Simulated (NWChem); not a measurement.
Energy and gradient calculation of ZnNH3S

System: ZnNH3S, SMILES [NH2][Zn][SH].
Method: B3LYP/6-31G*, RKS (NWChem 7.3.0).

The geometry comes from this level: GFN2-xTB.

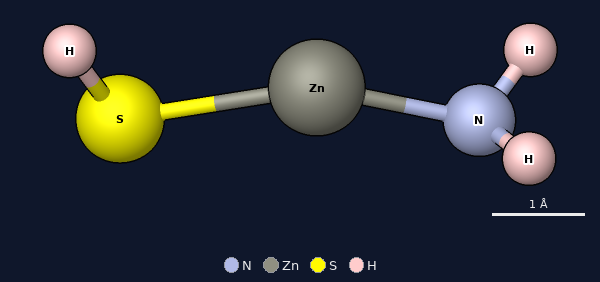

*The input geometry (ball-and-stick view, seen at a tilt). Sticks mark near contacts.*

Key numbers

| quantity | value |
| --- | --- |
| outcome | converged |
| total energy | −2233.885330 hartree |
| largest force | 1.097 eV/Å |
| hardware | 1 thread of Intel Xeon @ 2.50GHz (Skylake/Cascade Lake), 16 GiB of memory available, shared host |
| wall time | 51 s |
| peak memory | 0.14 GiB |

Input file
```
start a
title "H3NSZn"
memory stack 880 mb heap 220 mb global 1100 mb

geometry units angstrom noautosym nocenter noautoz
   N     -1.138810     0.325920    -0.997290
   Zn     0.259680    -0.130980     0.115810
   S      1.256750     0.092440     2.108470
   H     -0.909120     0.877560    -1.813930
   H     -1.732020    -0.423270    -1.328790
   H      2.263520    -0.741670     1.915740
end

basis spherical bse
   * library 6-31G*
end

dft
   xc b3lyp
   grid xfine
   convergence energy 1e-08
   iterations 100
   mulliken
   print low
end

task dft gradient
```

Launch command:
```bash
nwchem a.nw > a.out
```

The program's output
```
Northwest Computational Chemistry Package (NWChem) 7.3.0
             --------------------------------------------------------

           Job information
           ---------------

    nwchem branch   = 7.3.0
    use scalapack   = T
    input           = a.nw
    prefix          = a.
    data base       = ./a.db
    status          = startup
    nproc           =        1

           Memory information
           ------------------

    heap     =     28835838 doubles =      220.0 Mbytes
    stack    =    115343355 doubles =      880.0 Mbytes
    global   =    144179200 doubles =     1100.0 Mbytes (distinct from heap & stack)
    total    =    288358393 doubles =     2200.0 Mbytes
    verify   = yes
    hardfail = no

           Directory information
           ---------------------

  0 permanent = .
  0 scratch   = .

                                NWChem Input Module
                                -------------------

                                      H3NSZn
                                      ------

 Scaling coordinates for geometry "geometry" by  1.889725989
 (inverse scale =  0.529177249)

                             Geometry "geometry" -> ""
                             -------------------------

 Output coordinates in angstroms (scale by  1.889725989 to convert to a.u.)

  No.       Tag          Charge          X              Y              Z
 ---- ---------------- ---------- -------------- -------------- --------------
    1 N                    7.0000    -1.13881000     0.32592000    -0.99729000
    2 Zn                  30.0000     0.25968000    -0.13098000     0.11581000
    3 S                   16.0000     1.25675000     0.09244000     2.10847000
    4 H                    1.0000    -0.90912000     0.87756000    -1.81393000
    5 H                    1.0000    -1.73202000    -0.42327000    -1.32879000
    6 H                    1.0000     2.26352000    -0.74167000     1.91574000

      Atomic Mass
      -----------

      N                 14.003070
      Zn                63.929100
      S                 31.972070
      H                  1.007825

 Effective nuclear repulsion energy (a.u.)     226.1017086270

            Nuclear Dipole moment (a.u.)
            ----------------------------
        X                 Y               Z
 ---------------- ---------------- ----------------
    36.9424612206    -0.8622819686    54.8054740729

            XYZ format geometry
            -------------------
     6
 geometry
 N                    -1.13881000     0.32592000    -0.99729000
 Zn                    0.25968000    -0.13098000     0.11581000
 S                     1.25675000     0.09244000     2.10847000
 H                    -0.90912000     0.87756000    -1.81393000
 H                    -1.73202000    -0.42327000    -1.32879000
 H                     2.26352000    -0.74167000     1.91574000

 ==============================================================================
                                internuclear distances
 ------------------------------------------------------------------------------
       center one      |      center two      | atomic units |  angstroms
 ------------------------------------------------------------------------------
    2 Zn               |   1 N                |     3.48629  |     1.84486
    3 S                |   2 Zn               |     4.23179  |     2.23937
    4 H                |   1 N                |     1.91224  |     1.01191
    5 H                |   1 N                |     1.91141  |     1.01147
    6 H                |   3 S                |     2.49735  |     1.32154
 ------------------------------------------------------------------------------
                         number of included internuclear distances:          5
 ==============================================================================

 ==============================================================================
                                 internuclear angles
 ------------------------------------------------------------------------------
        center 1       |       center 2       |       center 3       |  degrees
 ------------------------------------------------------------------------------
    2 Zn               |   1 N                |   4 H                |   116.74
    2 Zn               |   1 N                |   5 H                |   117.31
    4 H                |   1 N                |   5 H                |   105.81
    1 N                |   2 Zn               |   3 S                |   148.18
    2 Zn               |   3 S                |   6 H                |    98.42
 ------------------------------------------------------------------------------
                            number of included internuclear angles:          5
 ==============================================================================

 Summary of "ao basis" -> "" (spherical)
 ------------------------------------------------------------------------------
       Tag                 Description            Shells   Functions and Types
 ---------------- ------------------------------  ------  ---------------------
 *                           6-31G*                   on all atoms

                                 NWChem DFT Module
                                 -----------------

                                      H3NSZn

                      Basis "ao basis" -> "ao basis" (spherical)
                      -----
  [basis functions not shown]

 Summary of "ao basis" -> "ao basis" (spherical)
 ------------------------------------------------------------------------------
       Tag                 Description            Shells   Functions and Types
 ---------------- ------------------------------  ------  ---------------------
 N                           6-31G*                  6       14   3s2p1d
 Zn                          6-31G*                 12       34   5s4p2d1f
 S                           6-31G*                  8       18   4s3p1d
 H                           6-31G*                  2        2   2s

  Caching 1-el integrals
   Time after variat. SCF:      1.3

     ---------------------------------------------
      Total Density - Mulliken Population Analysis
     ---------------------------------------------

    Atom       Charge   Shell Charges
 -----------   ------   -------------------------------------------------------
    1 N    7     8.43   2.00  0.83  2.67  0.89  2.01  0.02
    2 Zn  30    28.95   2.00  2.00  6.00  2.00  6.00  0.50  0.26  0.20  0.05  6.81  3.13  0.01
    3 S   16    16.72   2.00  2.00  5.98  1.33  3.18  0.54  1.67  0.02
    4 H    1     0.58   0.42  0.16
    5 H    1     0.58   0.42  0.16
    6 H    1     0.74   0.41  0.34
   Time prior to 1st pass:      1.3

           Memory utilization after 1st SCF pass:
           Heap Space remaining (MW):        0.00                 500
          Stack Space remaining (MW):      115.34           115342804

   convergence    iter        energy       DeltaE   RMS-Dens  Diis-err    time
 ---------------- ----- ----------------- --------- --------- ---------  ------
 d= 0,ls=0.0,diis     1  -2233.8054947410 -2.46D+03  1.98D-02  5.28D-01     4.8
 d= 0,ls=0.0,diis     2  -2233.6765538365  1.29D-01  1.22D-02  1.53D+00     7.9
 d= 0,ls=0.0,diis     3  -2233.8756003623 -1.99D-01  3.32D-03  7.45D-02    11.4
 d= 0,ls=0.0,diis     4  -2233.8836858551 -8.09D-03  1.60D-03  9.52D-03    14.6
 d= 0,ls=0.0,diis     5  -2233.8852633799 -1.58D-03  3.16D-04  3.65D-04    18.1
  Resetting Diis
 d= 0,ls=0.0,diis     6  -2233.8853265370 -6.32D-05  6.28D-05  4.83D-05    21.6
 d= 0,ls=0.0,diis     7  -2233.8853298454 -3.31D-06  4.23D-05  7.56D-06    25.2
 d= 0,ls=0.0,diis     8  -2233.8853293821  4.63D-07  2.40D-05  1.80D-05    28.6
 d= 0,ls=0.0,diis     9  -2233.8853303556 -9.73D-07  2.84D-06  5.89D-08    32.1
 d= 0,ls=0.0,diis    10  -2233.8853303632 -7.63D-09  7.14D-07  3.25D-09    35.6

         Total DFT energy =    -2233.885330363192
      One electron energy =    -3559.710700776681
           Coulomb energy =     1204.721317213941
    Exchange-Corr. energy =     -104.997655427478
 Nuclear repulsion energy =      226.101708627026

 Numeric. integr. density =       55.999999959968

     Total iterative time =     34.3s

     ---------------------------------------------
      Total Density - Mulliken Population Analysis
     ---------------------------------------------

    Atom       Charge   Shell Charges
 -----------   ------   -------------------------------------------------------
    1 N    7     7.92   2.00  0.78  2.45  0.92  1.75  0.02
    2 Zn  30    29.45   2.00  2.00  6.00  2.00  6.00  0.75  0.60  0.12  0.13  6.77  3.09  0.01
    3 S   16    16.37   2.00  2.00  5.97  1.36  3.05  0.53  1.42  0.04
    4 H    1     0.68   0.51  0.17
    5 H    1     0.68   0.51  0.17
    6 H    1     0.90   0.51  0.39

     -------------------------------------------
      Total Density - Lowdin Population Analysis
     -------------------------------------------

    Atom       Charge   Shell Charges
 -----------   ------   -------------------------------------------------------
    1 N    7     7.66   1.99  0.73  2.30  0.62  1.98  0.04
    2 Zn  30    29.68   2.00  2.00  5.99  1.98  5.97  0.58  0.67  0.26  0.34  6.62  3.26  0.01
    3 S   16    16.27   2.00  1.99  5.90  1.10  2.80  0.58  1.85  0.04
    4 H    1     0.76   0.47  0.28
    5 H    1     0.76   0.47  0.28
    6 H    1     0.88   0.49  0.39

                         DFT ENERGY GRADIENTS

    atom               coordinates                        gradient
                 x          y          z           x          y          z
   1 N      -2.152039   0.615899  -1.884605   -0.013611   0.005624  -0.007975
   2 Zn      0.490724  -0.247516   0.218849    0.008641  -0.010837  -0.010313
   3 S       2.374913   0.174686   3.984431    0.016231  -0.005715   0.012610
   4 H      -1.717988   1.658348  -3.427831   -0.002225  -0.004291   0.003721
   5 H      -3.273043  -0.799864  -2.511049    0.003962   0.005007   0.000158
   6 H       4.277433  -1.401553   3.620224   -0.012999   0.010213   0.001799

 Task  times  cpu:       49.9s     wall:       49.9s
 Total times  cpu:       49.9s     wall:       49.9s
```

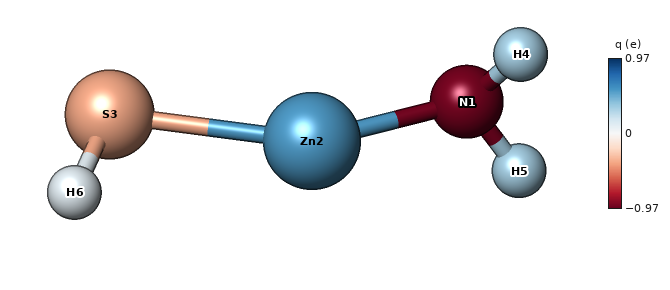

*Mulliken charges, as the colour of each atom (ball-and-stick view, seen at a tilt; atoms are numbered from 1 in the order of the input).*

By element: N −0.92, Zn +0.55, S −0.37 and H +0.10 to +0.32 e.
